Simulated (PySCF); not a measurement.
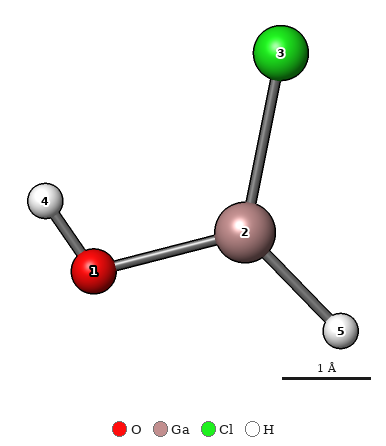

Fig. 1: The starting structure (ball-and-stick view, seen at a tilt; atoms are numbered from 1 in the order of the input). Sticks mark near contacts. Bond lengths as drawn: Cl–Ga 2.10 Å, Ga–H 1.57 Å, Ga–O 1.79 Å and H–O 0.98 Å.

**Run report: GaH2ClO (charge +1), geometry relaxation (part 1 of 2)**

System: GaH2ClO, charge +1, multiplicity 2.
Method: HF/3-21G, UHF (PySCF 2.14.0).

The atoms were displaced at random from an optimised geometry. The geometry is that of the parent species in another charge or spin state. Figures and captions count atoms from 1; the log counts them from 0 in places.

Log
```
#|     Arguments passed to driver run_optimizer():      |#
customengine              <pyscf.geomopt.geometric_solver.PySCFEngine object>
maxiter                   80
----------------------------------------------------------
Custom engine selected.
Bonds will be generated from interatomic distances less than 1.20 times sum of covalent radii
15 internal coordinates being used (instead of 15 Cartesians)
Internal coordinate system (atoms numbered from 1):
Distance 1-2
Distance 1-4
Distance 2-3
Distance 2-5
Angle 2-1-4
Angle 1-2-5
Angle 3-2-5
Out-of-Plane 2-1-3-5
Dihedral 4-1-2-3
Dihedral 4-1-2-5
Translation-X 1-5
Translation-Y 1-5
Translation-Z 1-5
Rotation-A 1-5
Rotation-B 1-5
Rotation-C 1-5
<class 'geometric.internal.Distance'> : 4
<class 'geometric.internal.Angle'> : 3
<class 'geometric.internal.OutOfPlane'> : 1
<class 'geometric.internal.Dihedral'> : 2
<class 'geometric.internal.TranslationX'> : 1
<class 'geometric.internal.TranslationY'> : 1
<class 'geometric.internal.TranslationZ'> : 1
<class 'geometric.internal.RotationA'> : 1
<class 'geometric.internal.RotationB'> : 1
<class 'geometric.internal.RotationC'> : 1
> ===== Optimization Info: ====
> Job type: Energy minimization
> Maximum number of optimization cycles: 80
> Initial / maximum trust radius (Angstrom): 0.100 / 0.300
> Convergence Criteria:
> Will converge when all 5 criteria are reached:
>  |Delta-E| < 1.00e-06
>  RMS-Grad  < 3.00e-04
>  Max-Grad  < 4.50e-04
>  RMS-Disp  < 1.20e-03
>  Max-Disp  < 1.80e-03
> === End Optimization Info ===

Geometry optimization cycle 1
Cartesian coordinates (Angstrom)
 Atom        New coordinates             dX        dY        dZ
   O  -1.143160   0.517066  -0.508157    0.000000  0.000000  0.000000
  Ga   0.491794   0.175697   0.141127    0.000000  0.000000  0.000000
  Cl   0.931467  -1.845659   0.495451   -0.000000  0.000000  0.000000
   H  -1.641551  -0.317704  -0.616236    0.000000  0.000000  0.000000
   H   1.478085   1.365865   0.425010    0.000000  0.000000  0.000000

WARN: Mole.unit (angstrom) is changed to Bohr

WARN: HOMO -0.427695536784193 >= LUMO -0.427695536784193

converged SCF energy = -2446.42408213415  <S^2> = 0.75643358  2S+1 = 2.0064233
--------------- SecondOrderUHF_Scanner gradients ---------------
         x                y                z
0 O    -0.0450722313     0.0452932614    -0.0210523812
1 Ga     0.0525941666    -0.1379124964     0.0320206268
2 Cl    -0.0228649894     0.0930775414    -0.0172264965
3 H     0.0173739926    -0.0171247883     0.0082028665
4 H    -0.0020309385     0.0166664820    -0.0019446156
----------------------------------------------
cycle 1: E = -2446.42408213  dE = -2446.42  norm(grad) = 0.194341
Step    0 : Gradient = 8.691e-02/1.510e-01 (rms/max) Energy = -2446.4240821341
Hessian Eigenvalues: 2.30000e-02 3.08664e-02 5.00000e-02 ... 2.53584e-01 2.67591e-01 5.17319e-01

Geometry optimization cycle 2
Cartesian coordinates (Angstrom)
 Atom        New coordinates             dX        dY        dZ
   O  -1.112726   0.439309  -0.489904    0.030434 -0.077757  0.018253
  Ga   0.484622   0.289622   0.136182   -0.007172  0.113925 -0.004945
  Cl   0.969162  -1.928501   0.515414    0.037695 -0.082842  0.019963
   H  -1.741863  -0.283660  -0.659388   -0.100312  0.034044 -0.043152
   H   1.517440   1.378496   0.434892    0.039355  0.012631  0.009882
converged SCF energy = -2446.46879895015  <S^2> = 0.75167271  2S+1 = 2.001672
--------------- SecondOrderUHF_Scanner gradients ---------------
         x                y                z
0 O    -0.0187965272     0.0307433441    -0.0101830959
1 Ga     0.0308704964    -0.0609837413     0.0172954207
2 Cl    -0.0109722254     0.0381791175    -0.0075373831
3 H     0.0043484198    -0.0159250157     0.0032316891
4 H    -0.0054501635     0.0079862954    -0.0028066308
----------------------------------------------
cycle 2: E = -2446.46879895  dE = -0.0447168  norm(grad) = 0.0916104
Step    1 : Displace = 9.374e-02/1.144e-01 (rms/max) Trust = 1.000e-01 (=) Grad = 4.097e-02/7.051e-02 (rms/max) E (change) = -2446.4687989502 (-4.472e-02) Quality = 1.442
Hessian Eigenvalues: 2.30000e-02 3.08702e-02 5.00000e-02 ... 2.21063e-01 2.66177e-01 5.18065e-01

Geometry optimization cycle 3
Cartesian coordinates (Angstrom)
 Atom        New coordinates             dX        dY        dZ
   O  -1.101214   0.346696  -0.476195    0.011511 -0.092613  0.013710
  Ga   0.444084   0.380219   0.112403   -0.040538  0.090597 -0.023779
  Cl   1.058169  -1.973389   0.553683    0.089007 -0.044887  0.038269
   H  -1.847869  -0.204535  -0.707732   -0.106005  0.079125 -0.048344
   H   1.563465   1.346273   0.455035    0.046025 -0.032222  0.020144
converged SCF energy = -2446.48842825498  <S^2> = 0.75144014  2S+1 = 2.0014396
--------------- SecondOrderUHF_Scanner gradients ---------------
         x                y                z
0 O     0.0065076147     0.0130978984     0.0012111803
1 Ga    -0.0014755301    -0.0238295200     0.0015702016
2 Cl    -0.0055837919     0.0147273437    -0.0034256128
3 H     0.0045063825    -0.0064893904     0.0023718362
4 H    -0.0039546752     0.0024936683    -0.0017276052
----------------------------------------------
cycle 3: E = -2446.48842825  dE = -0.0196293  norm(grad) = 0.0337721
Step    2 : Displace = 1.040e-01/1.410e-01 (rms/max) Trust = 1.414e-01 (+) Grad = 1.510e-02/2.393e-02 (rms/max) E (change) = -2446.4884282550 (-1.963e-02) Quality = 1.323
Hessian Eigenvalues: 2.30000e-02 3.08702e-02 5.00000e-02 ... 2.22530e-01 2.93384e-01 5.19792e-01

Geometry optimization cycle 4
Cartesian coordinates (Angstrom)
 Atom        New coordinates             dX        dY        dZ
   O  -1.137011   0.279066  -0.482739   -0.035797 -0.067630 -0.006545
  Ga   0.414184   0.413570   0.098478   -0.029900  0.033352 -0.013925
  Cl   1.208131  -2.004125   0.613622    0.149962 -0.030737  0.059940
   H  -1.968392  -0.084676  -0.765375   -0.120523  0.119858 -0.057643
   H   1.599722   1.291430   0.473209    0.036258 -0.054843  0.018173
converged SCF energy = -2446.49448329203  <S^2> = 0.7514236  2S+1 = 2.0014231
--------------- SecondOrderUHF_Scanner gradients ---------------
         x                y                z
0 O    -0.0170903007     0.0021198560    -0.0067611907
1 Ga     0.0163646059    -0.0066085495     0.0068615994
2 Cl    -0.0018108377     0.0051159705    -0.0011412038
3 H     0.0033936666    -0.0011781405     0.0014203853
4 H    -0.0008571342     0.0005508635    -0.0003795901
----------------------------------------------
cycle 4: E = -2446.49448329  dE = -0.00605504  norm(grad) = 0.0273441
Step    3 : Displace = 1.200e-01/1.791e-01 (rms/max) Trust = 2.000e-01 (+) Grad = 1.223e-02/1.894e-02 (rms/max) E (change) = -2446.4944832920 (-6.055e-03) Quality = 1.207
Hessian Eigenvalues: 2.30000e-02 3.04723e-02 3.08707e-02 ... 2.21457e-01 3.80765e-01 5.20419e-01

Geometry optimization cycle 5
Cartesian coordinates (Angstrom)
 Atom        New coordinates             dX        dY        dZ
   O  -1.133053   0.226104  -0.475727    0.003958 -0.052962  0.007012
  Ga   0.374443   0.440187   0.081125   -0.039741  0.026616 -0.017353
  Cl   1.277264  -2.024803   0.641903    0.069133 -0.020678  0.028281
   H  -2.001207  -0.005589  -0.785680   -0.032815  0.079087 -0.020305
   H   1.599188   1.259366   0.475574   -0.000535 -0.032064  0.002365
converged SCF energy = -2446.49578783203  <S^2> = 0.7513565  2S+1 = 2.001356
--------------- SecondOrderUHF_Scanner gradients ---------------
         x                y                z
0 O     0.0161596308     0.0045374846     0.0057459511
1 Ga    -0.0170896204    -0.0052698793    -0.0060371341
2 Cl    -0.0002226862     0.0017919004    -0.0002442573
3 H     0.0008960084    -0.0009498586     0.0004369240
4 H     0.0002566675    -0.0001096471     0.0000985163
----------------------------------------------
cycle 5: E = -2446.49578783  dE = -0.00130454  norm(grad) = 0.0260061
Step    4 : Displace = 6.362e-02/8.690e-02 (rms/max) Trust = 2.828e-01 (+) Grad = 1.163e-02/1.888e-02 (rms/max) E (change) = -2446.4957878320 (-1.305e-03) Quality = 0.812
Hessian Eigenvalues: 2.30000e-02 2.42744e-02 3.08703e-02 ... 2.20698e-01 5.16998e-01 5.87166e-01

Geometry optimization cycle 6
Cartesian coordinates (Angstrom)
 Atom        New coordinates             dX        dY        dZ
   O  -1.136473   0.210620  -0.475528   -0.003420 -0.015484  0.000199
  Ga   0.382122   0.454798   0.082683    0.007679  0.014611  0.001558
  Cl   1.269799  -2.032357   0.639771   -0.007466 -0.007554 -0.002132
   H  -2.008459  -0.005479  -0.788551   -0.007252  0.000110 -0.002871
   H   1.609646   1.267683   0.478819    0.010459  0.008317  0.003246
converged SCF energy = -2446.49618771095  <S^2> = 0.75135399  2S+1 = 2.0013535
--------------- SecondOrderUHF_Scanner gradients ---------------
         x                y                z
0 O     0.0014531185     0.0013172409     0.0004237459
1 Ga    -0.0015761992    -0.0011771512    -0.0004810040
2 Cl    -0.0001023646     0.0010773618    -0.0001352199
3 H     0.0000273822    -0.0007147839     0.0000793979
4 H     0.0001980630    -0.0005026676     0.0001130801
----------------------------------------------
cycle 6: E = -2446.49618771  dE = -0.000399879  norm(grad) = 0.00318431
Step    5 : Displace = 1.336e-02/1.661e-02 (rms/max) Trust = 3.000e-01 (+) Grad = 1.424e-03/2.025e-03 (rms/max) E (change) = -2446.4961877109 (-3.999e-04) Quality = 1.164
Hessian Eigenvalues: 2.12418e-02 2.30000e-02 3.08701e-02 ... 2.19413e-01 5.18672e-01 5.92072e-01

Geometry optimization cycle 7
Cartesian coordinates (Angstrom)
 Atom        New coordinates             dX        dY        dZ
   O  -1.135158   0.196084  -0.473589    0.001315 -0.014536  0.001939
  Ga   0.382065   0.462754   0.081851   -0.000058  0.007956 -0.000832
  Cl   1.269670  -2.041835   0.640594   -0.000129 -0.009478  0.000823
   H  -2.011138   0.004629  -0.790579   -0.002679  0.010109 -0.002027
   H   1.611197   1.273632   0.478918    0.001551  0.005949  0.000098
converged SCF energy = -2446.4962451509  <S^2> = 0.75134713  2S+1 = 2.0013467
--------------- SecondOrderUHF_Scanner gradients ---------------
         x                y                z
0 O    -0.0005496169     0.0002912231    -0.0002420669
1 Ga    -0.0000028843     0.0000634507     0.0000032983
2 Cl     0.0000589302     0.0004267337    -0.0000159861
3 H     0.0002166772    -0.0003168529     0.0001126650
4 H     0.0002768938    -0.0004645545     0.0001420896
----------------------------------------------
cycle 7: E = -2446.49624515  dE = -5.744e-05  norm(grad) = 0.00105265
Step    6 : Displace = 1.020e-02/1.515e-02 (rms/max) Trust = 3.000e-01 (=) Grad = 4.708e-04/6.674e-04 (rms/max) E (change) = -2446.4962451509 (-5.744e-05) Quality = 1.323
Hessian Eigenvalues: 1.71618e-02 2.30000e-02 3.08701e-02 ... 2.17666e-01 5.18804e-01 6.34770e-01

Geometry optimization cycle 8
Cartesian coordinates (Angstrom)
 Atom        New coordinates             dX        dY        dZ
   O  -1.132296   0.187310  -0.471646    0.002862 -0.008774  0.001943
  Ga   0.383480   0.465482   0.082026    0.001415  0.002727  0.000174
  Cl   1.266470  -2.049938   0.640107   -0.003200 -0.008103 -0.000487
   H  -2.010728   0.010807  -0.791008    0.000411  0.006178 -0.000429
   H   1.609709   1.281605   0.477716   -0.001488  0.007972 -0.001202
converged SCF energy = -2446.49626307847  <S^2> = 0.75134645  2S+1 = 2.001346
--------------- SecondOrderUHF_Scanner gradients ---------------
         x                y                z
0 O    -0.0004479011     0.0000075250    -0.0001743570
1 Ga     0.0001261458     0.0004446608     0.0000124101
2 Cl     0.0001162329     0.0000163025     0.0000425883
3 H    -0.0000068592    -0.0001602365     0.0000125312
4 H     0.0002123815    -0.0003082518     0.0001068275
----------------------------------------------
cycle 8: E = -2446.49626308  dE = -1.79276e-05  norm(grad) = 0.000798667
Step    7 : Displace = 7.467e-03/9.754e-03 (rms/max) Trust = 3.000e-01 (=) Grad = 3.572e-04/4.807e-04 (rms/max) E (change) = -2446.4962630785 (-1.793e-05) Quality = 1.329
Hessian Eigenvalues: 1.86417e-02 2.30000e-02 3.08690e-02 ... 2.18809e-01 5.20851e-01 6.26221e-01

Geometry optimization cycle 9
Cartesian coordinates (Angstrom)
 Atom        New coordinates             dX        dY        dZ
   O  -1.129560   0.183436  -0.470233    0.002737 -0.003874  0.001413
  Ga   0.385704   0.464820   0.082841    0.002225 -0.000662  0.000816
  Cl   1.262181  -2.055324   0.638946   -0.004289 -0.005386 -0.001161
   H  -2.008912   0.013371  -0.790533    0.001815  0.002564  0.000475
   H   1.607222   1.288962   0.476173   -0.002487  0.007357 -0.001543
converged SCF energy = -2446.49627007792  <S^2> = 0.75135006  2S+1 = 2.0013496
--------------- SecondOrderUHF_Scanner gradients ---------------
         x                y                z
0 O    -0.0002578266    -0.0000244792    -0.0000970742
1 Ga     0.0000748151     0.0004124474    -0.0000089193
2 Cl     0.0001084804    -0.0001868441     0.0000580019
3 H    -0.0000262192    -0.0000736741    -0.0000024477
4 H     0.0001007503    -0.0001274501     0.0000504393
----------------------------------------------
cycle 9: E = -2446.49627008  dE = -6.99946e-06  norm(grad) = 0.000580852
Step    8 : Displace = 5.503e-03/8.319e-03 (rms/max) Trust = 3.000e-01 (=) Grad = 2.598e-04/4.193e-04 (rms/max) E (change) = -2446.4962700779 (-6.999e-06) Quality = 1.343
Hessian Eigenvalues: 2.26640e-02 2.30000e-02 3.08540e-02 ... 2.22723e-01 5.20024e-01 6.05296e-01

Geometry optimization cycle 10
Cartesian coordinates (Angstrom)
 Atom        New coordinates             dX        dY        dZ
   O  -1.127799   0.182771  -0.469502    0.001761 -0.000665  0.000731
  Ga   0.387549   0.462841   0.083696    0.001844 -0.001979  0.000855
  Cl   1.258991  -2.057475   0.637908   -0.003189 -0.002151 -0.001038
   H  -2.007284   0.013711  -0.789930    0.001628  0.000340  0.000603
   H   1.605178   1.293417   0.475022   -0.002044  0.004455 -0.001150
converged SCF energy = -2446.49627254306  <S^2> = 0.75135436  2S+1 = 2.0013539
--------------- SecondOrderUHF_Scanner gradients ---------------
         x                y                z
0 O    -0.0000541380     0.0000643969    -0.0000270352
1 Ga     0.0000000553     0.0002220504    -0.0000218552
2 Cl     0.0000748754    -0.0002260522     0.0000487766
3 H    -0.0000260508    -0.0000583243    -0.0000034909
4 H     0.0000052581    -0.0000020707     0.0000036046
----------------------------------------------
cycle 10: E = -2446.49627254  dE = -2.46514e-06  norm(grad) = 0.000347585
Step    9 : Displace = 3.357e-03/5.213e-03 (rms/max) Trust = 3.000e-01 (=) Grad = 1.554e-04/2.431e-04 (rms/max) E (change) = -2446.4962725431 (-2.465e-06) Quality = 1.243
Hessian Eigenvalues: 1.92834e-02 2.30000e-02 3.08614e-02 ... 2.20838e-01 5.18582e-01 6.01201e-01

Geometry optimization cycle 11
Cartesian coordinates (Angstrom)
 Atom        New coordinates             dX        dY        dZ
   O  -1.127357   0.183054  -0.469359    0.000442  0.000283  0.000142
  Ga   0.388133   0.461646   0.084051    0.000584 -0.001195  0.000355
  Cl   1.258086  -2.057207   0.637528   -0.000905  0.000267 -0.000380
   H  -2.006745   0.013508  -0.789710    0.000539 -0.000203  0.000219
   H   1.604517   1.294264   0.474686   -0.000661  0.000848 -0.000337
converged SCF energy = -2446.496273121  <S^2> = 0.75135639  2S+1 = 2.0013559
--------------- SecondOrderUHF_Scanner gradients ---------------
         x                y                z
0 O     0.0000194916     0.0001195455    -0.0000041932
1 Ga    -0.0000486629     0.0001020877    -0.0000286517
2 Cl     0.0000530685    -0.0001878519     0.0000369604
3 H     0.0000005095    -0.0000625864     0.0000068986
4 H    -0.0000244066     0.0000288052    -0.0000110141
----------------------------------------------
cycle 11: E = -2446.49627312  dE = -5.77934e-07  norm(grad) = 0.000270706
```

Run time: the PySCF run behind this (5 atoms in its input) took 20 s of wall time on one thread of Arm Neoverse V1. The host was shared with other jobs, which can slow a run.
